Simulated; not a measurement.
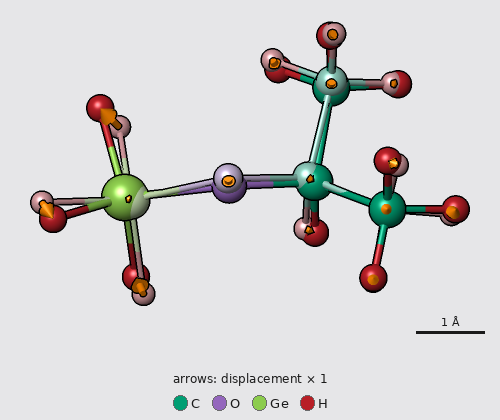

A relaxation of C$_{3}$H$_{10}$GeO (coarse preliminary run). The starting structure is drawn faded, the final one solid; orange arrows show the displacements, at their true length. The two geometries are superimposed by the best rigid fit.

Style: ball-and-stick. Shown at a tilt.

The start comes from a force field.

Computed with an electronic-structure code, RKS PBE-D4/def2-SVP. Set-up: force threshold 0.03 eV/Å; at most 200 steps.

### Describe the change and its energy.

The energy falls by 38.2 kJ/mol in 11 accepted moves (12 points after the start). The largest force component goes from 3.1 to 0.023 eV/Å. The line search rejected the trial step at point 11 of the run, counted from 0. The forces were under the threshold at step 6 (counted from 0), but the run went on from there. The largest move after the best rigid fit is that of an H atom, 0.52 Å. Largest moves by element: H 0.52 Å, O 0.23 Å, C 0.16 Å, Ge 0.09 Å. Near-neighbour distances that change, for instance: C–H 1.178 → 1.110 Å, C–H 1.069 → 1.109 Å, C–H 1.145 → 1.108 Å, Ge–O 1.838 → 1.804 Å. Among the angles between lasting bonds that change: C–O–Ge 106.5° → 120.3°, O–Ge–H 110.0° → 103.9°, C–C–H 106.0° → 111.5°. The run took 24 s on 4 threads of Arm Neoverse V1, with other jobs on the host.
